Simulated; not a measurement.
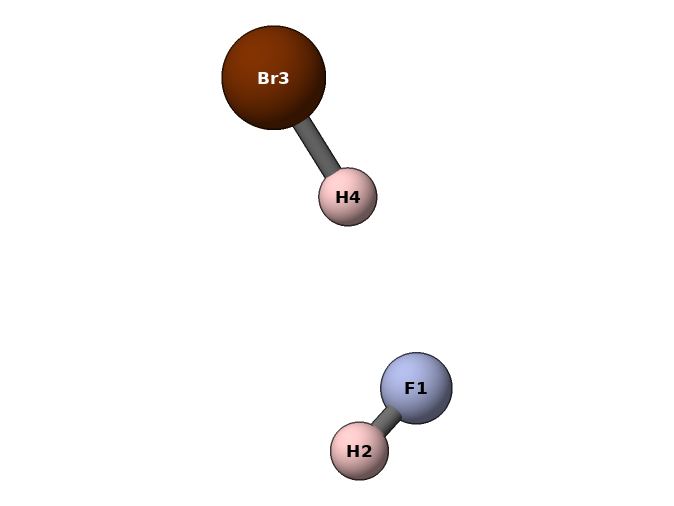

The questions are on Mulliken charges. The geometry was computed by an optimisation with PBE0-D4/def2-TZVP. Method: RKS PBE0-D4/def2-TZVP.

Give the Mulliken charges atom by atom.

| atom | value (e) |
| --- | --- |
| F1 | −0.40 |
| H2 | 0.42 |
| Br3 | −0.26 |
| H4 | 0.25 |

Mulliken values depend strongly on the basis set and can even reverse the polarity of a bond.

Timing: the PBE0-D4/def2-TZVP vibrational analysis behind this (4 atoms in its input) took 10 s of wall time on 2 threads (processor not recorded). The program was a development build.
